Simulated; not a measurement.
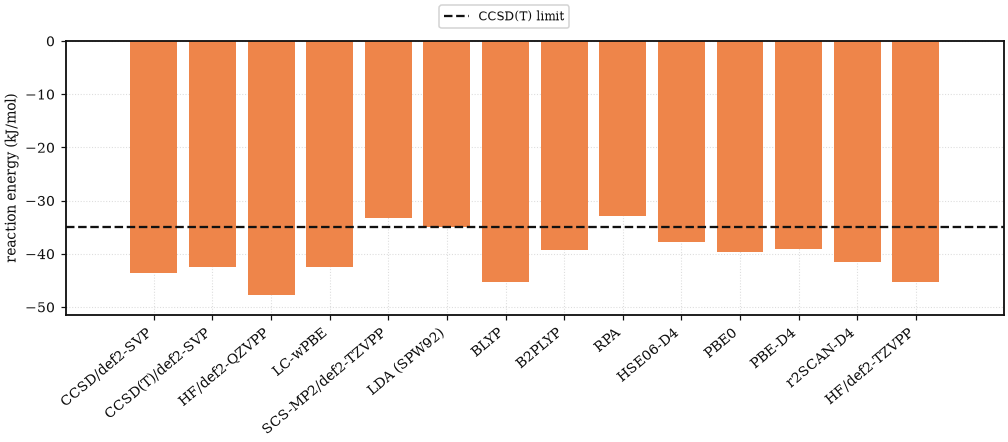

Electronic reaction energy of CH₆O₃Sn ([CH3][Sn]([OH])([OH])[OH]) + HF (F) → CH₅FO₂Sn ([CH3][Sn]([OH])([OH])[F]) + H₂O (O) (SMILES in brackets) at several levels (functionals in def2-TZVPP unless a basis is named), isolated molecules at PBE0-D4 triple-zeta geometries, minima by their frequencies, no zero-point or thermal terms. The line is frozen-core CCSD(T) at the basis limit (MP2 extrapolated from triple and quadruple zeta, plus CCSD(T) less MP2 in a smaller set). B2PLYP and RPA hold a correlation term that converges slowly with the basis, so part of the distance to the limit is basis error. No dispersion term is added to LC-wPBE, BLYP, B2PLYP and PBE0. The distance of CCSD/def2-SVP, CCSD(T)/def2-SVP and SCS-MP2/def2-TZVPP to the limit includes basis error. Core potentials past Kr.

Q: Which level comes closest to the line (CCSD(T) limit), and which misses most?

A: Closest LDA (SPW92) (−35.0 kJ/mol), against −35.0 kJ/mol; farthest HF/def2-QZVPP (−47.8 kJ/mol).

Q: What do zero-point energy and temperature add?

A: Zero-point change 2.2 kJ/mol; at 298.15 K and 1 bar the CCSD(T) limit plus thermal terms gives an enthalpy of reaction of −33.1 and a free energy of −38.1 kJ/mol (harmonic PBE0-D4 modes, ideal gas).

Caveats: outer-core shells are correlated without core-valence functions, which makes the correlated values less sure; spin-orbit coupling is left out, and with Sn it can shift these values.
